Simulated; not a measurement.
**What do other settings change for random alloy of the polar orthorhombic (Pca2_1) HfO2 with Si on Hf sites line, x = 0.0312 (96 atoms)?**

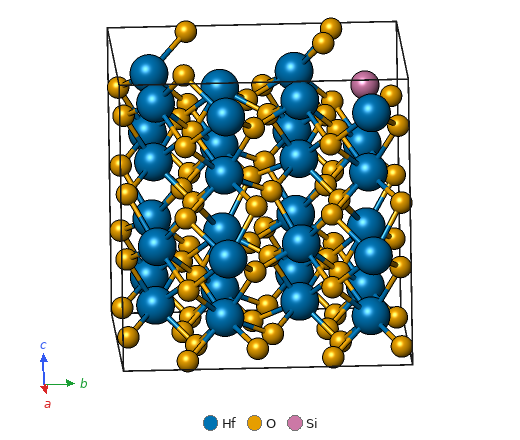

The cell (hafnium blue, oxygen orange, silicon pink). Bonds to atoms that aren't drawn are left out. Some periodic images of atoms are drawn too.

The cell holds 96 atoms: 31 Hf, 64 O and 1 Si. Cell: a = 10.517 Å, b = 10.078 Å, c = 10.138 Å, α = 90.0°, β = 90.0°, γ = 90.0°. It derives from HfO2 (polar orthorhombic (Pca2_1) HfO2 with Si on Hf sites) and SiO2, repeated 2×2×2. Polar orthorhombic (Pca2_1) HfO2 with Si on Hf sites: 96 atoms, 1 of 32 Hf sites given to Si at random, cell and internal coordinates interpolated linearly between the end members (Vegard's rule); not relaxed, displaced by a Gaussian of 0.02 Å. Lattice constants are starting values near those of PBE.

Geometry: as built.

Reference run: Kohn-Sham DFT, PBE, PAW (set soft_2), plane waves, cutoff 420 eV, Γ point, gaussian smearing of 0.05 eV.

| Quantity | Value |
| --- | --- |
| r.m.s. force component | 0.5657 eV/Å |
| pressure | 3.988 GPa |
| gap (highest filled to lowest empty level) | 2.568 eV |
| SCF cycles | 10 |
| time | 51 s on 4 threads of Arm Neoverse V1, shared host |

**Question.** The same geometry is run again with each of these changes. How far do the results move, and how long does each run take?
- functional HSE06
- functional r2SCAN (500 eV)
- functional LDA
- functional PBEsol

Differences are against the plane-wave reference (Kohn-Sham DFT, PBE, PAW (set soft_2), plane waves), whose r.m.s. force component is 0.566 eV/Å. Times are for 4 threads of Arm Neoverse V1, shared host. The reference's time includes grids, which some other runs skip.

```csv
run,"Δ force, r.m.s. (meV/Å)",share of r.m.s. force (%),Δ pressure (GPa),Δ gap (eV),cycles,time,host memory (GiB)
reference,-,-,-,-,10,51 s,2.1
functional HSE06,68.4,12.1,-5.96,1.49,25,15 min,5.7
functional r2SCAN (500 eV),37.2,6.57,-5.81,0.536,10,82 s,3.7
functional LDA,66.8,11.8,-14.0,-0.0912,10,45 s,2.0
functional PBEsol,35.7,6.31,-7.65,-0.0237,10,47 s,2.1
```

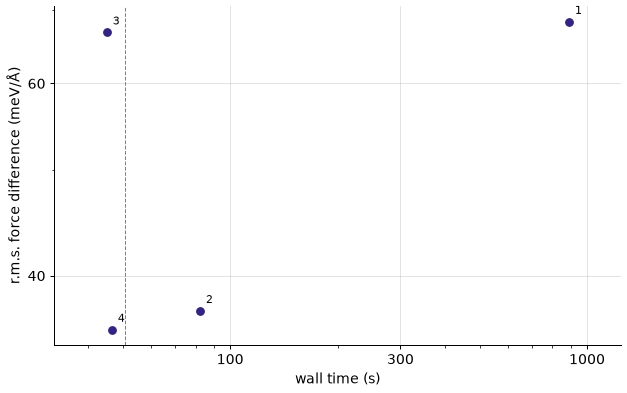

Force difference from the reference against wall time; the dashed line marks the reference's time. Points: 1 functional HSE06; 2 functional r2SCAN (500 eV); 3 functional LDA; 4 functional PBEsol.

Among the changes of functional, dispersion, potentials or spin set against this reference, functional HSE06 moves the forces most, by 68 meV/Å r.m.s. (12 %). The gap changes by +1.49 eV with HSE06. 

[Logs are printed without paths, hosts, clocks, repeated set-up lines and the standing remarks that a program may print on its own settings, such as how far it seeks lower states.]

[Hosts, paths, dates, database ids (printed as entryN), source tags and the programs' standing remarks are cut or masked in the printed files.]
